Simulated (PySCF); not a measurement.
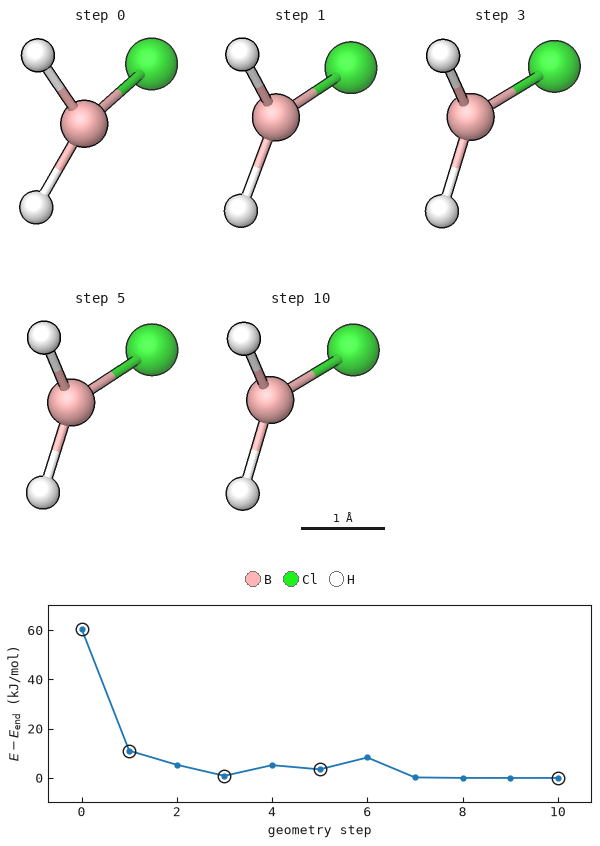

Frames of a relaxation of BH2Cl, marked on the history of the run. The picture is a ball-and-stick view, seen from a free direction.

It is one of the separated reactants of a reaction.

All numbers below come from PySCF, RKS PBE0-D4/def2-TZVP, density fitting. 

**What happens along the run?**

The energy falls by 60.7 kJ/mol in 10 geometry steps. The largest move after the best rigid fit is that of the B atom, 0.25 Å. Largest moves by element: B 0.25 Å, H 0.09 Å, Cl 0.08 Å. Among the contacts that change: B–Cl 1.850 → 1.733 Å, B–H 1.199 → 1.190 Å. Among the angles between lasting bonds that change: Cl–B–H 111.9° → 118.1°, H–B–H 118.1° → 123.8°, Cl–B–H 112.8° → 118.1°. The run took 18 s on 4 threads of Arm Neoverse V1 (shared host). From step 0 to 1: the B atom moves most (0.20 Å), energy −49.6 kJ/mol. From step 1 to 3: the B atom moves most (0.07 Å), energy −10.2 kJ/mol. From step 3 to 5: the Cl atom moves most (0.04 Å), energy +2.63 kJ/mol. From step 5 to 10: the B atom moves most (0.03 Å), energy −3.49 kJ/mol.

```tsv
step	E − E(0), kJ/mol
0	0.00
1	-49.57
2	-55.31
3	-59.79
4	-55.45
5	-57.16
6	-52.35
7	-60.44
8	-60.64
9	-60.65
10	-60.65
```
